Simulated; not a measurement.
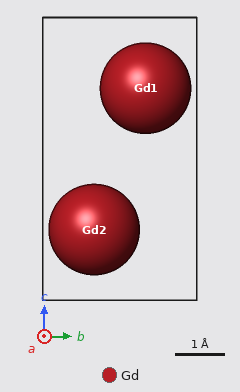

Solid Gd (built on the hcp type) (coarse preliminary run), before the relaxation. A spheres-only model of the cell of the calculation, seen along the a axis.

All numbers below come from DFT PBE, scalar-relativistic, plane waves, PAW.

The input:
```yaml
crystal:
  lattice:
    - [3.64, 0.0, 0.0]
    - [-1.82, 3.1523324698, 0.0]
    - [0.0, 0.0, 5.78032]
  atoms:
    - { symbol: Gd, position: [0.3333333333, 0.6666666667, 0.75], spin: 7.0 }
    - { symbol: Gd, position: [0.6666666667, 0.3333333333, 0.25], spin: 7.0 }
basis:
  ecutwfc: 600
  ecutrho_ratio: 5
kpoints:
  mp_grid: { grid: [6, 6, 4] }
hamiltonian:
  xc: pbe
scf:
  occupations: { method: gaussian, width: 0.05 }
output:
  forces: true
  stress: true
  eigenvalues: true
  populations: true
magnetization:
  spin_polarized: true
relax:
  f_tol: 0.03
  max_steps: 60
  cell: { stress_tol: 0.3 }
```

Question: Where does the relaxation end?

Answer: The atoms keep their places relative to the cell (all moves are under 0.005 Å). Cell: a = b 3.640 → 3.647 Å (+0.2 %), c 5.780 → 5.818 Å (+0.7 %). Volume +1.1 %. Some distances before and after: Gd1–Gd2 3.573 → 3.591 Å, Gd1–Gd1 3.640 → 3.647 Å. The space group stays P6_3/mmc (No. 194). Over 1 accepted move (2 points after the start) the energy falls by 1.2 meV per cell of the calculation. All forces vanish by symmetry, so only the cell relaxes. The pressure goes from 0.41 to 0.03 GPa. The SCF was repeated once at an unchanged geometry on a basis and grid sized afresh for the cell, which shifted the energy by less than 0.05 meV per cell of the calculation at most.

The structure at the end:

```xyz
2
Lattice="3.6474 0.0000 0.0000 -1.8237 3.1587 0.0000 0.0000 0.0000 5.8182" Properties=species:S:1:pos:R:3 pbc="T T T"
Gd    0.0000    2.1058    4.3636
Gd    1.8237    1.0529    1.4545
```

Cost: a run of the PBE cell relaxation behind this (2 atoms in its input) took 3.4 s on 8 threads (processor not recorded). The program was a development build.
